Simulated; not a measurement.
# States layer by layer in Li/Al(110)

The density of states of Li/Al(110), projected onto the atoms of each layer (PBE, 4 × 5 k-points in the plane). Symbols along the top name the layers, the dashed line is the Fermi level. The brightest or darkest 1 % of values share one colour.

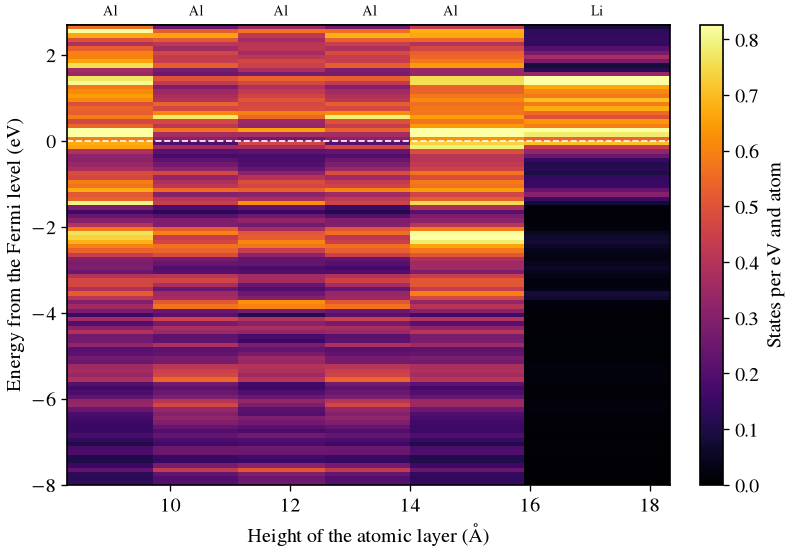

Within 1 eV of the Fermi level the Al layer at 14.7 Å has the most states, 0.60 per eV and atom, and the Al layers at 10.4 and 11.8 Å the fewest, 0.38. There is one Li atom to 23.2 Å² of surface. Li sits on the upper face alone, on top of metal atoms; whether it would rather sit elsewhere isn't told here. The lower face is bare. Only some of the empty bands were computed, so the map stops below the last of them and may lack states near its top.

Measured cost: 2 min on 4 threads of Intel Xeon 6975P-C (Granite Rapids), shared host (relaxation of atoms and DOS, PBE, LiAl10, 22 atoms, k-mesh 4×5×1, cutoff 420 eV).
